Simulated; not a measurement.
**Run report: CH$_{8}$F$_{2}$OSi, molecular dynamics (part 1 of 5)**

- system: CH$_{8}$F$_{2}$OSi
- method: RKS PBE0-D4/def2-SVP

It belongs to a series of runs on one base structure; here: dynamics from the highest image of the converged band. Figures and captions count atoms from 1; the log counts them from 0 in places.

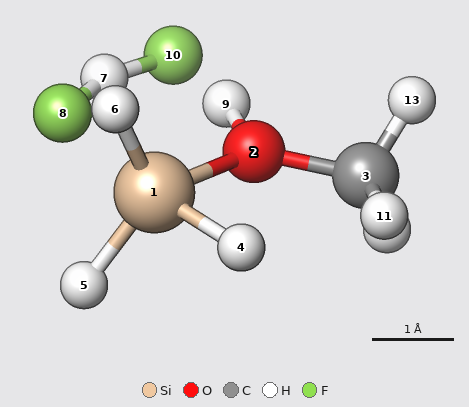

The structure as given in the input (ball-and-stick view, seen at a tilt; atoms are numbered from 1 in the order of the input). Bond lengths as drawn: C–H 1.10 Å, C–O 1.42 Å, F–H 1.12 to 1.15 Å, H–O 1.13 Å, H–Si 1.49 to 1.52 Å and O–Si 1.80 Å.

Input file:
```yaml
crystal:
  periodic: [false, false, false]
  atoms:
    - { symbol: Si, position_ang: [-0.410735, 0.549381, 1.241389] }
    - { symbol: O, position_ang: [0.025055, -0.121107, -0.375274] }
    - { symbol: C, position_ang: [-0.718883, 0.028201, -1.574518] }
    - { symbol: H, position_ang: [-1.679001, 1.138617, 0.655687] }
    - { symbol: H, position_ang: [0.304541, 1.774024, 1.68654] }
    - { symbol: H, position_ang: [-0.959327, -0.397555, 2.247379] }
    - { symbol: H, position_ang: [1.833303, -0.864939, 0.817913] }
    - { symbol: F, position_ang: [1.314835, -0.346954, 1.665384] }
    - { symbol: H, position_ang: [0.991394, -0.704425, -0.474286] }
    - { symbol: F, position_ang: [2.036201, -1.255114, -0.249186] }
    - { symbol: H, position_ang: [-1.669179, 0.526781, -1.344373] }
    - { symbol: H, position_ang: [-0.15017, 0.637191, -2.292647] }
    - { symbol: H, position_ang: [-0.918032, -0.964204, -2.004009] }
basis:
  gaussian: { orbitals: def2-SVP }
hamiltonian:
  xc: pbe0
  dispersion: d4
md:
  timestep: 0.5
  n_steps: 200
  ensemble: nve
  temperature: 100.0
  initial_velocities: maxwell_boltzmann
  seed: 9456
```

Launched with:
```bash
dft run input.yaml --threads 2 --pin off --max-ram 3072MiB --backend cpu --events-out ev --progress --plain --runs-dir out
```

Output:
```
Engine: dft, aarch64-unknown-linux-gnu
Functional definition: PBE0
  parameter a = 0.25
  parameter kappa = 0.804
  parameter beta = 0.06672455060314922
  exchange = (1 - a)*pbe_x(kappa = kappa, mu = beta*pi^2/3) + a*exact_x
  correlation = pbe_c(beta = beta)
1203 factors; integrals over basis functions are off by at most 3.3e-4 eV
mean field evaluation 1: about -16501.5726 eV, gradient 4.5e1 eV
mean field evaluation 2: about -16500.6718 eV, gradient 5.2e1 eV
mean field evaluation 4: about -16505.0919 eV, gradient 2.2e0 eV
mean field evaluation 8: about -16505.1173 eV, gradient 9.5e-2 eV
mean field -16505.11731157 eV, -606.5518736299 hartree, gradient 7.7e-5 eV, S^2 0.000000; 0 other end points of the search recorded, 0 dependent functions left out
the calculation of the forces begins
reference -16505.11733943 eV, -606.5518746537 hartree; 27, 27 occupied and 87, 87 virtual orbitals, 1203 factors
md step     0: t =     0.00 fs  T =   100.0 K  F+E_penalty+E_count = -16505.29977121 eV  E_kin = 0.142186 eV  conserved = -16505.15758521 eV  (25 SCF iters)
these checks for a lower state are left out or cut short: starts, cluster_reference, orbital_swaps, neighbouring_geometries, increment
1203 factors; integrals over basis functions are off by at most 3.4e-4 eV
mean field evaluation 16: about -16505.0954 eV, gradient 7.6e-1 eV
mean field -16505.11462199 eV, -606.5517747896 hartree, gradient 7.5e-6 eV, S^2 0.000000; 0 other end points of the search recorded, 0 dependent functions left out
the calculation of the forces begins
reference -16505.11464987 eV, -606.5517758141 hartree; 27, 27 occupied and 87, 87 virtual orbitals, 1203 factors
md step     1: t =     0.50 fs  T =    98.1 K  F+E_penalty+E_count = -16505.29710158 eV  E_kin = 0.139549 eV  conserved = -16505.15755277 eV  (30 SCF iters)
[... from here on the SCF iterations and repeated set-up lines of each step are left out, up to the last step ...]
md step     2: t =     1.00 fs  T =    92.9 K  F+E_penalty+E_count = -16505.28950637 eV  E_kin = 0.132032 eV  conserved = -16505.15747437 eV  (30 SCF iters)
md step     3: t =     1.50 fs  T =    85.0 K  F+E_penalty+E_count = -16505.27819840 eV  E_kin = 0.120829 eV  conserved = -16505.15736988 eV  (29 SCF iters)
md step     4: t =     2.00 fs  T =    75.6 K  F+E_penalty+E_count = -16505.26480541 eV  E_kin = 0.107541 eV  conserved = -16505.15726401 eV  (30 SCF iters)
md step     5: t =     2.50 fs  T =    66.0 K  F+E_penalty+E_count = -16505.25098774 eV  E_kin = 0.093810 eV  conserved = -16505.15717774 eV  (30 SCF iters)
md step     6: t =     3.00 fs  T =    57.0 K  F+E_penalty+E_count = -16505.23810597 eV  E_kin = 0.080982 eV  conserved = -16505.15712349 eV  (24 SCF iters)
md step     7: t =     3.50 fs  T =    49.2 K  F+E_penalty+E_count = -16505.22702775 eV  E_kin = 0.069925 eV  conserved = -16505.15710232 eV  (23 SCF iters)
md step     8: t =     4.00 fs  T =    42.9 K  F+E_penalty+E_count = -16505.21810977 eV  E_kin = 0.061005 eV  conserved = -16505.15710475 eV  (23 SCF iters)
md step     9: t =     4.50 fs  T =    38.1 K  F+E_penalty+E_count = -16505.21133011 eV  E_kin = 0.054213 eV  conserved = -16505.15711753 eV  (23 SCF iters)
md step    10: t =     5.00 fs  T =    34.7 K  F+E_penalty+E_count = -16505.20649390 eV  E_kin = 0.049365 eV  conserved = -16505.15712888 eV  (23 SCF iters)
md step    11: t =     5.50 fs  T =    32.6 K  F+E_penalty+E_count = -16505.20342997 eV  E_kin = 0.046300 eV  conserved = -16505.15713038 eV  (23 SCF iters)
md step    12: t =     6.00 fs  T =    31.6 K  F+E_penalty+E_count = -16505.20211801 eV  E_kin = 0.044997 eV  conserved = -16505.15712120 eV  (23 SCF iters)
md step    13: t =     6.50 fs  T =    32.1 K  F+E_penalty+E_count = -16505.20270227 eV  E_kin = 0.045595 eV  conserved = -16505.15710777 eV  (23 SCF iters)
md step    14: t =     7.00 fs  T =    34.0 K  F+E_penalty+E_count = -16505.20539264 eV  E_kin = 0.048292 eV  conserved = -16505.15710075 eV  (23 SCF iters)
md step    15: t =     7.50 fs  T =    37.4 K  F+E_penalty+E_count = -16505.21029271 eV  E_kin = 0.053181 eV  conserved = -16505.15711179 eV  (23 SCF iters)
md step    16: t =     8.00 fs  T =    42.3 K  F+E_penalty+E_count = -16505.21722217 eV  E_kin = 0.060075 eV  conserved = -16505.15714729 eV  (22 SCF iters)
md step    17: t =     8.50 fs  T =    48.1 K  F+E_penalty+E_count = -16505.22561920 eV  E_kin = 0.068414 eV  conserved = -16505.15720473 eV  (22 SCF iters)
md step    18: t =     9.00 fs  T =    54.4 K  F+E_penalty+E_count = -16505.23458165 eV  E_kin = 0.077309 eV  conserved = -16505.15727281 eV  (23 SCF iters)
md step    19: t =     9.50 fs  T =    60.3 K  F+E_penalty+E_count = -16505.24304812 eV  E_kin = 0.085715 eV  conserved = -16505.15733303 eV  (23 SCF iters)
md step    20: t =    10.00 fs  T =    65.2 K  F+E_penalty+E_count = -16505.25006928 eV  E_kin = 0.092699 eV  conserved = -16505.15737032 eV  (26 SCF iters)
md step    21: t =    10.50 fs  T =    68.7 K  F+E_penalty+E_count = -16505.25505551 eV  E_kin = 0.097681 eV  conserved = -16505.15737484 eV  (23 SCF iters)
md step    22: t =    11.00 fs  T =    70.7 K  F+E_penalty+E_count = -16505.25792154 eV  E_kin = 0.100572 eV  conserved = -16505.15734908 eV  (22 SCF iters)
md step    23: t =    11.50 fs  T =    71.6 K  F+E_penalty+E_count = -16505.25905942 eV  E_kin = 0.101755 eV  conserved = -16505.15730434 eV  (23 SCF iters)
md step    24: t =    12.00 fs  T =    71.7 K  F+E_penalty+E_count = -16505.25915892 eV  E_kin = 0.101901 eV  conserved = -16505.15725829 eV  (22 SCF iters)
md step    25: t =    12.50 fs  T =    71.5 K  F+E_penalty+E_count = -16505.25893464 eV  E_kin = 0.101707 eV  conserved = -16505.15722758 eV  (22 SCF iters)
md step    26: t =    13.00 fs  T =    71.5 K  F+E_penalty+E_count = -16505.25886503 eV  E_kin = 0.101642 eV  conserved = -16505.15722281 eV  (23 SCF iters)
md step    27: t =    13.50 fs  T =    71.6 K  F+E_penalty+E_count = -16505.25903278 eV  E_kin = 0.101790 eV  conserved = -16505.15724288 eV  (22 SCF iters)
md step    28: t =    14.00 fs  T =    71.6 K  F+E_penalty+E_count = -16505.25912760 eV  E_kin = 0.101849 eV  conserved = -16505.15727880 eV  (23 SCF iters)
md step    29: t =    14.50 fs  T =    71.2 K  F+E_penalty+E_count = -16505.25859096 eV  E_kin = 0.101276 eV  conserved = -16505.15731513 eV  (22 SCF iters)
md step    30: t =    15.00 fs  T =    70.0 K  F+E_penalty+E_count = -16505.25685201 eV  E_kin = 0.099515 eV  conserved = -16505.15733689 eV  (23 SCF iters)
md step    31: t =    15.50 fs  T =    67.7 K  F+E_penalty+E_count = -16505.25356582 eV  E_kin = 0.096232 eV  conserved = -16505.15733384 eV  (23 SCF iters)
md step    32: t =    16.00 fs  T =    64.3 K  F+E_penalty+E_count = -16505.24878184 eV  E_kin = 0.091480 eV  conserved = -16505.15730163 eV  (23 SCF iters)
md step    33: t =    16.50 fs  T =    60.3 K  F+E_penalty+E_count = -16505.24300249 eV  E_kin = 0.085757 eV  conserved = -16505.15724539 eV  (23 SCF iters)
md step    34: t =    17.00 fs  T =    56.2 K  F+E_penalty+E_count = -16505.23710898 eV  E_kin = 0.079932 eV  conserved = -16505.15717676 eV  (23 SCF iters)
md step    35: t =    17.50 fs  T =    52.8 K  F+E_penalty+E_count = -16505.23217751 eV  E_kin = 0.075066 eV  conserved = -16505.15711192 eV  (23 SCF iters)
md step    36: t =    18.00 fs  T =    50.7 K  F+E_penalty+E_count = -16505.22922469 eV  E_kin = 0.072157 eV  conserved = -16505.15706734 eV  (23 SCF iters)
md step    37: t =    18.50 fs  T =    50.6 K  F+E_penalty+E_count = -16505.22894857 eV  E_kin = 0.071894 eV  conserved = -16505.15705479 eV  (23 SCF iters)
md step    38: t =    19.00 fs  T =    52.4 K  F+E_penalty+E_count = -16505.23154231 eV  E_kin = 0.074464 eV  conserved = -16505.15707817 eV  (23 SCF iters)
md step    39: t =    19.50 fs  T =    55.9 K  F+E_penalty+E_count = -16505.23664024 eV  E_kin = 0.079510 eV  conserved = -16505.15713059 eV  (23 SCF iters)
md step    40: t =    20.00 fs  T =    60.6 K  F+E_penalty+E_count = -16505.24342338 eV  E_kin = 0.086226 eV  conserved = -16505.15719728 eV  (23 SCF iters)
md step    41: t =    20.50 fs  T =    65.8 K  F+E_penalty+E_count = -16505.25084901 eV  E_kin = 0.093588 eV  conserved = -16505.15726067 eV  (23 SCF iters)
md step    42: t =    21.00 fs  T =    70.8 K  F+E_penalty+E_count = -16505.25792556 eV  E_kin = 0.100619 eV  conserved = -16505.15730613 eV  (29 SCF iters)
md step    43: t =    21.50 fs  T =    75.0 K  F+E_penalty+E_count = -16505.26393956 eV  E_kin = 0.106612 eV  conserved = -16505.15732734 eV  (26 SCF iters)
md step    44: t =    22.00 fs  T =    78.2 K  F+E_penalty+E_count = -16505.26855917 eV  E_kin = 0.111233 eV  conserved = -16505.15732642 eV  (30 SCF iters)
md step    45: t =    22.50 fs  T =    80.5 K  F+E_penalty+E_count = -16505.27179839 eV  E_kin = 0.114486 eV  conserved = -16505.15731284 eV  (29 SCF iters)
md step    46: t =    23.00 fs  T =    82.0 K  F+E_penalty+E_count = -16505.27387521 eV  E_kin = 0.116578 eV  conserved = -16505.15729761 eV  (30 SCF iters)
md step    47: t =    23.50 fs  T =    82.8 K  F+E_penalty+E_count = -16505.27504260 eV  E_kin = 0.117754 eV  conserved = -16505.15728838 eV  (30 SCF iters)
md step    48: t =    24.00 fs  T =    83.1 K  F+E_penalty+E_count = -16505.27546752 eV  E_kin = 0.118181 eV  conserved = -16505.15728669 eV  (30 SCF iters)
md step    49: t =    24.50 fs  T =    82.9 K  F+E_penalty+E_count = -16505.27520016 eV  E_kin = 0.117912 eV  conserved = -16505.15728817 eV  (30 SCF iters)
md step    50: t =    25.00 fs  T =    82.2 K  F+E_penalty+E_count = -16505.27423111 eV  E_kin = 0.116943 eV  conserved = -16505.15728799 eV  (30 SCF iters)
md step    51: t =    25.50 fs  T =    81.1 K  F+E_penalty+E_count = -16505.27258625 eV  E_kin = 0.115307 eV  conserved = -16505.15727906 eV  (29 SCF iters)
md step    52: t =    26.00 fs  T =    79.6 K  F+E_penalty+E_count = -16505.27042747 eV  E_kin = 0.113170 eV  conserved = -16505.15725755 eV  (30 SCF iters)
md step    53: t =    26.50 fs  T =    78.0 K  F+E_penalty+E_count = -16505.26811120 eV  E_kin = 0.110888 eV  conserved = -16505.15722355 eV  (30 SCF iters)
md step    54: t =    27.00 fs  T =    76.7 K  F+E_penalty+E_count = -16505.26618823 eV  E_kin = 0.109007 eV  conserved = -16505.15718123 eV  (30 SCF iters)
md step    55: t =    27.50 fs  T =    76.1 K  F+E_penalty+E_count = -16505.26533698 eV  E_kin = 0.108198 eV  conserved = -16505.15713902 eV  (30 SCF iters)
md step    56: t =    28.00 fs  T =    76.7 K  F+E_penalty+E_count = -16505.26623187 eV  E_kin = 0.109125 eV  conserved = -16505.15710724 eV  (30 SCF iters)
md step    57: t =    28.50 fs  T =    79.0 K  F+E_penalty+E_count = -16505.26937335 eV  E_kin = 0.112276 eV  conserved = -16505.15709699 eV  (23 SCF iters)
md step    58: t =    29.00 fs  T =    82.9 K  F+E_penalty+E_count = -16505.27491950 eV  E_kin = 0.117805 eV  conserved = -16505.15711461 eV  (22 SCF iters)
md step    59: t =    29.50 fs  T =    88.2 K  F+E_penalty+E_count = -16505.28258721 eV  E_kin = 0.125428 eV  conserved = -16505.15715907 eV  (23 SCF iters)
md step    60: t =    30.00 fs  T =    94.6 K  F+E_penalty+E_count = -16505.29167201 eV  E_kin = 0.134451 eV  conserved = -16505.15722084 eV  (23 SCF iters)
md step    61: t =    30.50 fs  T =   101.2 K  F+E_penalty+E_count = -16505.30120118 eV  E_kin = 0.143917 eV  conserved = -16505.15728404 eV  (23 SCF iters)
md step    62: t =    31.00 fs  T =   107.5 K  F+E_penalty+E_count = -16505.31017991 eV  E_kin = 0.152848 eV  conserved = -16505.15733230 eV  (27 SCF iters)
md step    63: t =    31.50 fs  T =   112.9 K  F+E_penalty+E_count = -16505.31784516 eV  E_kin = 0.160490 eV  conserved = -16505.15735534 eV  (22 SCF iters)
md step    64: t =    32.00 fs  T =   117.1 K  F+E_penalty+E_count = -16505.32383120 eV  E_kin = 0.166480 eV  conserved = -16505.15735096 eV  (23 SCF iters)
md step    65: t =    32.50 fs  T =   120.2 K  F+E_penalty+E_count = -16505.32819379 eV  E_kin = 0.170866 eV  conserved = -16505.15732775 eV  (23 SCF iters)
md step    66: t =    33.00 fs  T =   122.4 K  F+E_penalty+E_count = -16505.33128460 eV  E_kin = 0.173986 eV  conserved = -16505.15729898 eV  (30 SCF iters)
md step    67: t =    33.50 fs  T =   124.0 K  F+E_penalty+E_count = -16505.33354771 eV  E_kin = 0.176271 eV  conserved = -16505.15727710 eV  (29 SCF iters)
md step    68: t =    34.00 fs  T =   125.2 K  F+E_penalty+E_count = -16505.33533052 eV  E_kin = 0.178063 eV  conserved = -16505.15726782 eV  (30 SCF iters)
md step    69: t =    34.50 fs  T =   126.3 K  F+E_penalty+E_count = -16505.33679213 eV  E_kin = 0.179524 eV  conserved = -16505.15726843 eV  (30 SCF iters)
md step    70: t =    35.00 fs  T =   127.1 K  F+E_penalty+E_count = -16505.33793480 eV  E_kin = 0.180663 eV  conserved = -16505.15727210 eV  (30 SCF iters)
md step    71: t =    35.50 fs  T =   127.6 K  F+E_penalty+E_count = -16505.33871332 eV  E_kin = 0.181443 eV  conserved = -16505.15727067 eV  (22 SCF iters)
md step    72: t =    36.00 fs  T =   127.9 K  F+E_penalty+E_count = -16505.33915585 eV  E_kin = 0.181896 eV  conserved = -16505.15725998 eV  (22 SCF iters)
md step    73: t =    36.50 fs  T =   128.1 K  F+E_penalty+E_count = -16505.33942944 eV  E_kin = 0.182189 eV  conserved = -16505.15724075 eV  (22 SCF iters)
md step    74: t =    37.00 fs  T =   128.4 K  F+E_penalty+E_count = -16505.33983291 eV  E_kin = 0.182616 eV  conserved = -16505.15721704 eV  (23 SCF iters)
md step    75: t =    37.50 fs  T =   129.1 K  F+E_penalty+E_count = -16505.34073782 eV  E_kin = 0.183544 eV  conserved = -16505.15719394 eV  (23 SCF iters)
md step    76: t =    38.00 fs  T =   130.3 K  F+E_penalty+E_count = -16505.34251214 eV  E_kin = 0.185337 eV  conserved = -16505.15717519 eV  (23 SCF iters)
md step    77: t =    38.50 fs  T =   132.4 K  F+E_penalty+E_count = -16505.34545390 eV  E_kin = 0.188289 eV  conserved = -16505.15716443 eV  (22 SCF iters)
md step    78: t =    39.00 fs  T =   135.4 K  F+E_penalty+E_count = -16505.34973581 eV  E_kin = 0.192572 eV  conserved = -16505.15716414 eV  (23 SCF iters)
md step    79: t =    39.50 fs  T =   139.4 K  F+E_penalty+E_count = -16505.35536530 eV  E_kin = 0.198190 eV  conserved = -16505.15717554 eV  (22 SCF iters)
md step    80: t =    40.00 fs  T =   144.2 K  F+E_penalty+E_count = -16505.36216709 eV  E_kin = 0.204970 eV  conserved = -16505.15719665 eV  (23 SCF iters)
md step    81: t =    40.50 fs  T =   149.5 K  F+E_penalty+E_count = -16505.36981218 eV  E_kin = 0.212589 eV  conserved = -16505.15722321 eV  (23 SCF iters)
md step    82: t =    41.00 fs  T =   155.2 K  F+E_penalty+E_count = -16505.37789908 eV  E_kin = 0.220653 eV  conserved = -16505.15724655 eV  (23 SCF iters)
md step    83: t =    41.50 fs  T =   160.9 K  F+E_penalty+E_count = -16505.38608207 eV  E_kin = 0.228823 eV  conserved = -16505.15725877 eV  (22 SCF iters)
md step    84: t =    42.00 fs  T =   166.6 K  F+E_penalty+E_count = -16505.39418990 eV  E_kin = 0.236934 eV  conserved = -16505.15725639 eV  (22 SCF iters)
md step    85: t =    42.50 fs  T =   172.3 K  F+E_penalty+E_count = -16505.40227337 eV  E_kin = 0.245030 eV  conserved = -16505.15724381 eV  (26 SCF iters)
md step    86: t =    43.00 fs  T =   178.1 K  F+E_penalty+E_count = -16505.41053537 eV  E_kin = 0.253303 eV  conserved = -16505.15723245 eV  (22 SCF iters)
md step    87: t =    43.50 fs  T =   184.2 K  F+E_penalty+E_count = -16505.41915362 eV  E_kin = 0.261918 eV  conserved = -16505.15723585 eV  (30 SCF iters)
md step    88: t =    44.00 fs  T =   190.5 K  F+E_penalty+E_count = -16505.42807090 eV  E_kin = 0.270808 eV  conserved = -16505.15726324 eV  (30 SCF iters)
md step    89: t =    44.50 fs  T =   196.6 K  F+E_penalty+E_count = -16505.43685995 eV  E_kin = 0.279547 eV  conserved = -16505.15731289 eV  (29 SCF iters)
md step    90: t =    45.00 fs  T =   202.1 K  F+E_penalty+E_count = -16505.44475343 eV  E_kin = 0.287382 eV  conserved = -16505.15737159 eV  (28 SCF iters)
md step    91: t =    45.50 fs  T =   206.4 K  F+E_penalty+E_count = -16505.45084785 eV  E_kin = 0.293428 eV  conserved = -16505.15741993 eV  (29 SCF iters)
md step    92: t =    46.00 fs  T =   208.9 K  F+E_penalty+E_count = -16505.45439943 eV  E_kin = 0.296958 eV  conserved = -16505.15744130 eV  (29 SCF iters)
md step    93: t =    46.50 fs  T =   209.3 K  F+E_penalty+E_count = -16505.45507867 eV  E_kin = 0.297650 eV  conserved = -16505.15742894 eV  (29 SCF iters)
md step    94: t =    47.00 fs  T =   208.0 K  F+E_penalty+E_count = -16505.45307496 eV  E_kin = 0.295686 eV  conserved = -16505.15738862 eV  (29 SCF iters)
md step    95: t =    47.50 fs  T =   205.1 K  F+E_penalty+E_count = -16505.44902008 eV  E_kin = 0.291688 eV  conserved = -16505.15733246 eV  (28 SCF iters)
md step    96: t =    48.00 fs  T =   201.5 K  F+E_penalty+E_count = -16505.44379873 eV  E_kin = 0.286525 eV  conserved = -16505.15727336 eV  (22 SCF iters)
md step    97: t =    48.50 fs  T =   197.7 K  F+E_penalty+E_count = -16505.43834565 eV  E_kin = 0.281125 eV  conserved = -16505.15722041 eV  (22 SCF iters)
md step    98: t =    49.00 fs  T =   194.3 K  F+E_penalty+E_count = -16505.43350470 eV  E_kin = 0.276327 eV  conserved = -16505.15717736 eV  (23 SCF iters)
md step    99: t =    49.50 fs  T =   191.9 K  F+E_penalty+E_count = -16505.42996416 eV  E_kin = 0.272818 eV  conserved = -16505.15714582 eV  (23 SCF iters)
md step   100: t =    50.00 fs  T =   190.7 K  F+E_penalty+E_count = -16505.42822816 eV  E_kin = 0.271101 eV  conserved = -16505.15712707 eV  (22 SCF iters)
md step   101: t =    50.50 fs  T =   190.9 K  F+E_penalty+E_count = -16505.42859263 eV  E_kin = 0.271470 eV  conserved = -16505.15712300 eV  (23 SCF iters)
md step   102: t =    51.00 fs  T =   192.7 K  F+E_penalty+E_count = -16505.43112215 eV  E_kin = 0.273989 eV  conserved = -16505.15713312 eV  (23 SCF iters)
md step   103: t =    51.50 fs  T =   195.9 K  F+E_penalty+E_count = -16505.43565882 eV  E_kin = 0.278505 eV  conserved = -16505.15715421 eV  (23 SCF iters)
md step   104: t =    52.00 fs  T =   200.2 K  F+E_penalty+E_count = -16505.44187751 eV  E_kin = 0.284697 eV  conserved = -16505.15718022 eV  (23 SCF iters)
md step   105: t =    52.50 fs  T =   205.5 K  F+E_penalty+E_count = -16505.44937468 eV  E_kin = 0.292169 eV  conserved = -16505.15720550 eV  (22 SCF iters)
md step   106: t =    53.00 fs  T =   211.4 K  F+E_penalty+E_count = -16505.45774722 eV  E_kin = 0.300518 eV  conserved = -16505.15722952 eV  (27 SCF iters)
md step   107: t =    53.50 fs  T =   217.6 K  F+E_penalty+E_count = -16505.46661363 eV  E_kin = 0.309360 eV  conserved = -16505.15725409 eV  (22 SCF iters)
md step   108: t =    54.00 fs  T =   223.9 K  F+E_penalty+E_count = -16505.47558422 eV  E_kin = 0.318302 eV  conserved = -16505.15728233 eV  (23 SCF iters)
md step   109: t =    54.50 fs  T =   229.9 K  F+E_penalty+E_count = -16505.48421674 eV  E_kin = 0.326902 eV  conserved = -16505.15731445 eV  (23 SCF iters)
md step   110: t =    55.00 fs  T =   235.4 K  F+E_penalty+E_count = -16505.49201988 eV  E_kin = 0.334675 eV  conserved = -16505.15734449 eV  (24 SCF iters)
md step   111: t =    55.50 fs  T =   239.9 K  F+E_penalty+E_count = -16505.49853766 eV  E_kin = 0.341173 eV  conserved = -16505.15736491 eV  (23 SCF iters)
```

Timing: the PBE0-D4/def2-SVP dynamics run behind this (13 atoms in its input) needed 9.7 min of wall time on 2 threads of Arm Neoverse V1, with a peak memory of 0.26 GiB. The host was shared with other jobs. The program was a development build.
